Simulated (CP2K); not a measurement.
# SiNH4 (SMILES [NH][SiH3]) at GFN1-xTB

Aim: the energy change on altering one bond length of SiNH4 at GFN1-xTB, from 2 runs. 

Program for the calculation: CP2K 2026.2.

4 further runs of the same task are left out: 2 that didn't finish, 2 set aside as unsound or not needed.

**1. The system as given**

SiNH4: 6 atoms, total charge 0, spin state doublet. As SMILES, `[NH][SiH3]`. Geometry: relaxed at PBE0-D4/def2-TZVP.

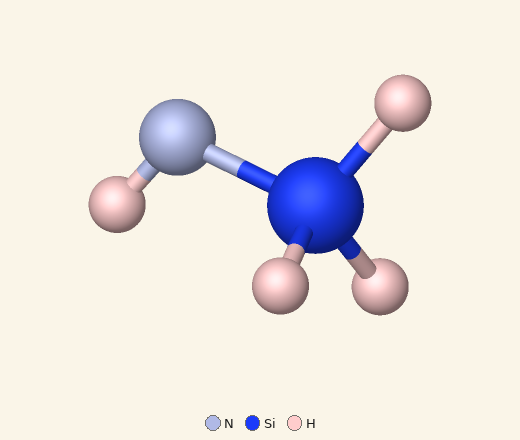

The structure, seen from a chosen angle (nitrogen light blue, silicon blue, hydrogen pink).

**2. The energy at GFN1-xTB**

molecule.xyz reads:

```xyz
6

N      0.592100    -0.835200     0.909500
Si    -0.203700     0.347600    -0.110000
H      0.922800    -1.640700     0.372700
H     -1.310600    -0.282300    -0.885500
H      0.789500     0.911800    -1.068900
H     -0.748100     1.434800     0.736200
```

qs.inp reads:

```
&FORCE_EVAL
    METHOD QS
    &DFT
        MULTIPLICITY 2
        LSD T
        &QS
            METHOD XTB
            EPS_DEFAULT 1.0E-10
            &XTB
                GFN_TYPE TBLITE
                &TBLITE
                    METHOD GFN1
                &END TBLITE
                CHECK_ATOMIC_CHARGES F
            &END XTB
        &END QS
        &POISSON
            PERIODIC NONE
            POISSON_SOLVER ANALYTIC
        &END POISSON
        # self-consistent field
        &SCF
            SCF_GUESS ATOMIC
            EPS_SCF 1.0E-06
            MAX_SCF 150
            ADDED_MOS 4
            &DIAGONALIZATION
                ALGORITHM STANDARD
            &END DIAGONALIZATION
            &MIXING
                METHOD DIRECT_P_MIXING
                ALPHA 0.4
            &END MIXING
            &SMEAR ON
                METHOD FERMI_DIRAC
                ELECTRONIC_TEMPERATURE [K] 300
                FIXED_MAGNETIC_MOMENT 1.0
            &END SMEAR
        &END SCF
        &PRINT
            &MOMENTS
                PERIODIC F
                REFERENCE COM
                MAX_MOMENT 1
            &END MOMENTS
            &MO ON
                ENERGIES T
                OCCUPATION_NUMBERS T
                NDIGITS 6
                &EACH
                    QS_SCF 0
                &END EACH
                ADD_LAST NUMERIC
            &END MO
            &HIRSHFELD OFF
            &END HIRSHFELD
        &END PRINT
    &END DFT
    &SUBSYS
        &CELL
            ABC 12.2 13.1 12
            PERIODIC NONE
        &END CELL
        &TOPOLOGY
            COORD_FILE_NAME molecule.xyz
            COORD_FILE_FORMAT XYZ
            &CENTER_COORDINATES
            &END CENTER_COORDINATES
        &END TOPOLOGY
    &END SUBSYS
&END FORCE_EVAL
&GLOBAL
    PROJECT_NAME qs
    RUN_TYPE ENERGY
    PRINT_LEVEL MEDIUM
&END GLOBAL
```

Command:

```sh
OMP_NUM_THREADS=1 cp2k.psmp -i qs.inp -o qs.out
```

The program printed:

```text
CP2K| version string:                                       CP2K version 2026.2
[...]
 GLOBAL| Method name                                                        CP2K
[...]
 GLOBAL| Run type                                                         ENERGY
[...]
                             - Atoms:                                          6
[...]
                             - Spherical basis functions:                     21
[...]
 Number of electrons:                                                          7
[...]
  *** SCF run converged in    19 steps ***
[...]
  Fermi energy:                                                -0.32145907155390
[...]
 TB_DIPOLE| Moment [Debye]          0.12460714      -0.47448250      -0.94158913
 TB_DIPOLE| Derivative [a.u.]       0.00000000       0.00000000       0.00000000
[...]
 ENERGY| Total FORCE_EVAL ( QS ) energy [hartree]             -7.164538837401972
[...]
```

Wall time 1.1 s (1 thread of Intel Xeon at 2.70GHz, shared host); peak memory 0.19 GiB.

**3. The distorted shape, same level**

molecule.xyz reads:

```xyz
6

N      0.195261     0.131397     1.553658
Si    -0.600539     1.314197     0.534158
H      0.922800    -1.640700     0.372700
H     -1.707439     0.684297    -0.241342
H      0.392661     1.878397    -0.424742
H     -1.144939     2.401397     1.380358
```

run.inp reads:

```
&GLOBAL
 PROJECT_NAME run
 RUN_TYPE ENERGY
 PRINT_LEVEL MEDIUM
&END GLOBAL

&FORCE_EVAL
 METHOD QS
 &DFT
  CHARGE 0
  MULTIPLICITY 2
  LSD T
  &QS
   METHOD XTB
   EPS_DEFAULT 1.0E-10
   &XTB
    GFN_TYPE TBLITE
    &TBLITE
     METHOD GFN1
    &END TBLITE
    CHECK_ATOMIC_CHARGES F
   &END XTB
  &END QS
  # no periodic images
  &POISSON
   PERIODIC NONE
   POISSON_SOLVER ANALYTIC
  &END POISSON
  &SCF
   SCF_GUESS ATOMIC
   EPS_SCF 1.0E-06
   MAX_SCF 150
   ADDED_MOS 4
   &DIAGONALIZATION
    ALGORITHM STANDARD
   &END DIAGONALIZATION
   &MIXING
    METHOD DIRECT_P_MIXING
    ALPHA 0.4
   &END MIXING
   &SMEAR ON
    METHOD FERMI_DIRAC
    ELECTRONIC_TEMPERATURE [K] 300
    FIXED_MAGNETIC_MOMENT 1.0
   &END SMEAR
  &END SCF
  &PRINT
   &MOMENTS
    PERIODIC F
    REFERENCE COM
    MAX_MOMENT 1
   &END MOMENTS
   &MO ON
    ENERGIES T
    OCCUPATION_NUMBERS T
    NDIGITS 6
    &EACH
     QS_SCF 0
    &END EACH
    ADD_LAST NUMERIC
   &END MO
   &HIRSHFELD OFF
   &END HIRSHFELD
  &END PRINT
 &END DFT
 # atoms, cell and kinds
 &SUBSYS
  # box in angstrom
  &CELL
   ABC [angstrom] 12.6 14 12
   PERIODIC NONE
  &END CELL
  &TOPOLOGY
   COORD_FILE_NAME molecule.xyz
   COORD_FILE_FORMAT XYZ
   &CENTER_COORDINATES
   &END CENTER_COORDINATES
  &END TOPOLOGY
 &END SUBSYS
&END FORCE_EVAL
```

Command:

```sh
OMP_NUM_THREADS=1 cp2k.psmp -i run.inp -o run.out
```

The program printed:

```text
CP2K| version string:                                       CP2K version 2026.2
[...]
 GLOBAL| Method name                                                        CP2K
[...]
 GLOBAL| Run type                                                         ENERGY
[...]
                             - Atoms:                                          6
[...]
                             - Spherical basis functions:                     21
[...]
 Number of electrons:                                                          7
[...]
  *** SCF run converged in    24 steps ***
[...]
  Fermi energy:                                                -0.39595977063689
[...]
 TB_DIPOLE| Moment [Debye]         -0.01622262      -0.23565154      -0.86061294
 TB_DIPOLE| Derivative [a.u.]       0.00000000       0.00000000       0.00000000
[...]
 ENERGY| Total FORCE_EVAL ( QS ) energy [hartree]             -7.009060331619763
[...]
```

Wall time 1.2 s (1 thread of Intel Xeon at 2.70GHz, shared host); peak memory 0.19 GiB.

**4. Summary of results**

At GFN1-xTB:

| quantity | value |
| --- | --- |
| first shape: total energy | -7.16454 Eh |
| first shape: dipole moment (from atomic charges alone) | 1.06 D |
| first shape: HOMO energy (highest over α and β) | -11.50 eV |
| first shape: LUMO energy (lowest over α and β) | -11.24 eV |
| first shape: dispersion energy | -3.02 kJ/mol |
| distorted shape: total energy | -7.00906 Eh |
| distorted shape: dipole moment (from atomic charges alone) | 0.89 D |
| distorted shape: HOMO energy (highest over α and β) | -11.33 eV |
| distorted shape: LUMO energy (lowest over α and β) | -11.00 eV |
| distorted shape: dispersion energy | -3.30 kJ/mol |
| energy change with the N1–H3 bond stretched from 1.023 to 2.250 Å | 4.231 eV |

What this shows: With the N1–H3 bond stretched from 1.023 to 2.250 Å the energy rises by 4.23 eV (408 kJ/mol). The first shape isn't relaxed at this level, so the change isn't measured from a minimum. The dipole (first shape) comes from point charges on the atoms alone, without atomic dipoles, so it is partial. The dipole (distorted shape) comes from point charges on the atoms alone, without atomic dipoles, so it is partial.
